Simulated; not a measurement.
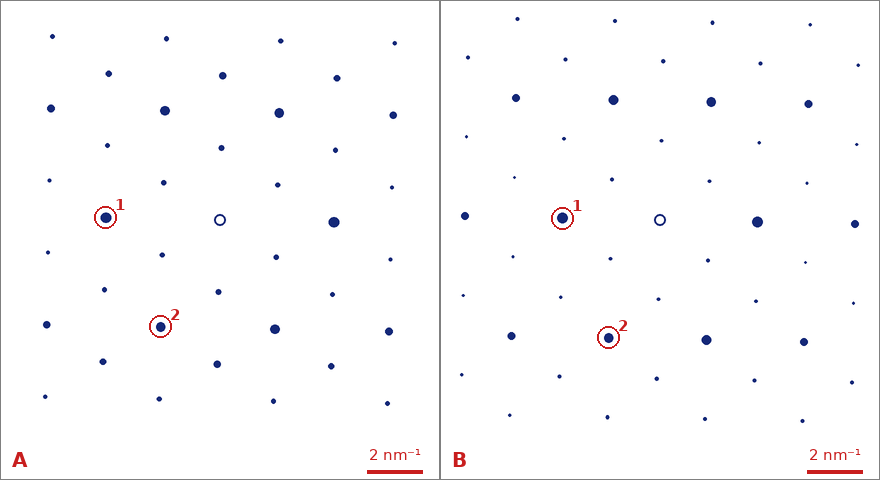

Kinematic electron diffraction patterns (300 kV, B = 0.5 Å², same scale) along [010] of the run's own cell, for the start and the end of one relaxation of BiPb2 with DFT PBE, scalar-relativistic, plane waves, PAW. k mesh 6×6×8. The start is a generated model structure, and the relaxation ends in the nearest stationary point of its symmetry, not necessarily the ground state. Spot 1 is 0 0 -2 and spot 2 is -3 0 -1 in both.

Start structure:

```yaml
crystal:
  lattice:
    - [7.49454, 0.00000, 0.00000]
    - [0.00000, 7.49454, 0.00000]
    - [0.00000, 0.00000, 4.73325]
  atoms:
    - { symbol: Bi, position: [0.00000, 0.00000, 0.00000] }
    - { symbol: Bi, position: [0.50000, 0.50000, 0.50000] }
    - { symbol: Pb, position: [0.29864, 0.29864, 0.00000] }
    - { symbol: Pb, position: [0.20136, 0.79864, 0.50000] }
    - { symbol: Pb, position: [0.70136, 0.70136, 0.00000] }
    - { symbol: Pb, position: [0.79864, 0.20136, 0.50000] }
```

Which pattern belongs to the start structure, and which to the relaxed one?

Answer. A is the start: its cell gives d(1) = 2.367 Å, d(2) = 2.209 Å and an angle of 62.2°. B is the relaxed structure, with d(1) = 2.768 Å (+17.0 %), d(2) = 2.100 Å (-4.9 %) and 67.7°.

Name reflections whose intensity changes strongly on relaxation.

Answer. 4 0 0 goes from 21 to 1.3 % of the strongest spot; 4 0 2 goes from 13 to 0.9 % of the strongest spot.

What did the relaxation do to the structure and the energy?

Answer. The volume changed by -3.4 % to 42.78 Å³ an atom; with the mean shift removed, the atoms moved by up to 0.23 Å relative to the cell; the space group stayed P4_2/mnm (No. 136); the free energy fell by 13 meV an atom. Relaxed cell: a = 6.809 Å, b = 6.809 Å, c = 5.537 Å, α = 90.00°, β = 90.00°, γ = 90.00°.

Cost: the PBE cell relaxation behind this (6 atoms in its input) took 11 min (wall time) on one thread of Arm Neoverse V1, with a peak memory of 0.79 GiB. Command: `dft run input.yaml --threads 1 --pin off --max-ram 2560MiB --backend cpu --events-out ev --progress --plain --runs-dir out`. The host was shared with other jobs. The program was a development build.
